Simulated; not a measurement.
# C2H8AlGa: what the fields show

Input file:

```
crystal:
  periodic: [false, false, false]
  atoms:
    - {symbol: C, position_ang: [0.195635, 1.399604, 2.454384]}
    - {symbol: C, position_ang: [-1.091694, 1.896720, -0.730192]}
    - {symbol: Al, position_ang: [-0.140741, 0.877471, -2.092964]}
    - {symbol: Ga, position_ang: [-1.177307, 1.052184, 1.062554]}
    - {symbol: H, position_ang: [0.658683, 0.454575, 2.763558]}
    - {symbol: H, position_ang: [0.979719, 2.080171, 2.110232]}
    - {symbol: H, position_ang: [-0.278865, 1.831357, 3.343902]}
    - {symbol: H, position_ang: [-2.380311, 0.059159, 1.368816]}
    - {symbol: H, position_ang: [-0.594872, 2.866557, -0.595941]}
    - {symbol: H, position_ang: [-2.131278, 2.040844, -1.051976]}
    - {symbol: H, position_ang: [-0.917732, -0.160805, -3.018402]}
    - {symbol: H, position_ang: [1.434395, 1.049345, -2.264955]}
basis:
  gaussian: {orbitals: def2-TZVPD}
hamiltonian: {xc: pbe0}
output: {forces: true, orbitals: {seedname: orbitals}}
```

Launched as:

```sh
dft run input.yaml --threads 2 --pin off --max-ram 4350MiB --events-out events.jsonl --progress --plain --runs-dir runs
```

Geometry: B3LYP/6-31G*.

Level of theory: isolated molecule in a Gaussian basis; Kohn-Sham density functional theory, functional PBE0.

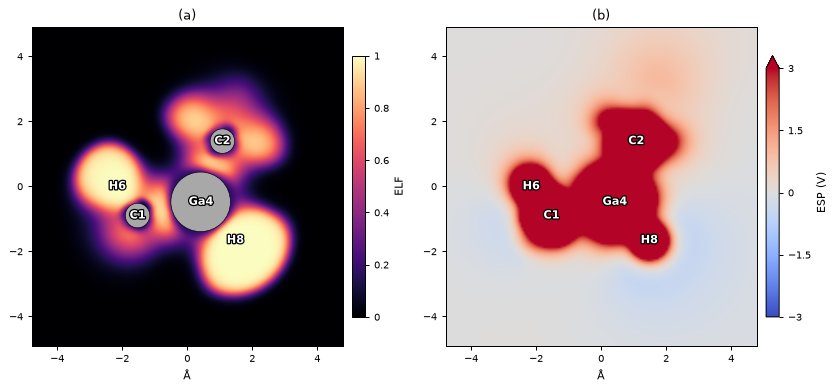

Figure 1. (a) electron localisation function; (b) electrostatic potential on the plane of atoms Ga4, C1 and H6. Grey discs cover the atomic cores in the ELF map.

Q: What does the map show?

A:
- Atoms in the plane: C, Ga and H.
- C–Ga (1.98 Å): the ELF peaks at about 0.90 in the valence shell of C, 0.7 Å from its nucleus, and is about 0.50 at the midpoint.
- C–H (1.09 Å): the ELF climbs to about 1 towards the hydrogen, as it does in any bond to H (a covalent bond by its length).
- Ga–H (1.59 Å): the ELF climbs to about 1 towards the hydrogen.
- In this plane, outside the dense part of the molecule, the potential is most negative (−0.5 V) near H8.

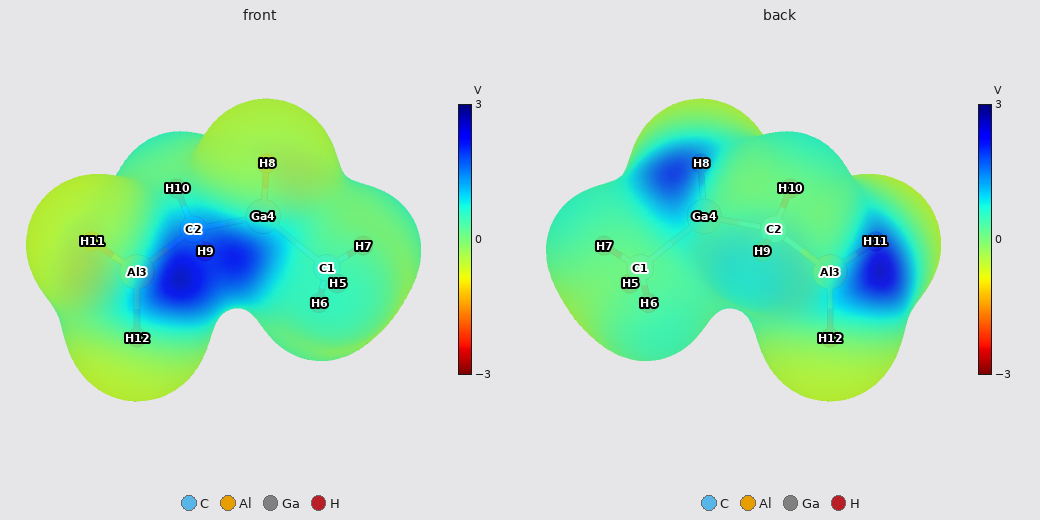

Figure 2. The electrostatic potential painted on the density surface at 0.001 e/bohr³, seen from the front and from behind; red is negative and blue positive.

Q: Which sites attract a positive test charge, and which a negative one?

A: A positive charge is drawn to the negative regions and a negative charge to the positive ones. The most negative region (about −0.5 V) lies over H11 and H12, the most positive (about +2.4 V) over Al3.

Q: What dipole moment does the calculation give?

A: Its dipole moment is 1.12 D.

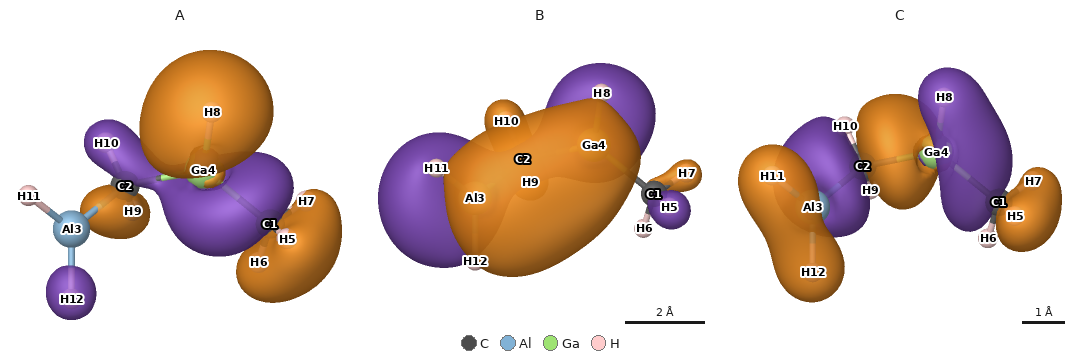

Figure 3. Three frontier orbitals at ±0.06 Å⁻³ᐟ² (orange and purple are the two phases), in no order.

Q: Order the three orbitals by energy and name them.

A: A is the HOMO−1 (−7.92 eV). It lies mainly on Ga4 (about 30 %), H8 (about 30 %) and C1 (about 25 %). C is the HOMO (−7.54 eV). By Hirshfeld shares it lies mainly on C2 (about 40 %), Ga4 (about 20 %), Al3 (about 15 %) and C1 (about 10 %). B is the LUMO (−1.67 eV). Its weight (Hirshfeld) is mainly on Al3 (about 45 %), Ga4 (about 30 %) and C2 (about 5 %).

Q: What is the HOMO–LUMO gap?

A: 5.87 eV between the orbital energies.

Time and hardware: the run behind this (12 atoms in its input) needed 12 s of wall time on 2 threads of Intel Xeon Platinum 8375C (Ice Lake). The host was shared with other jobs. The program was a development build.
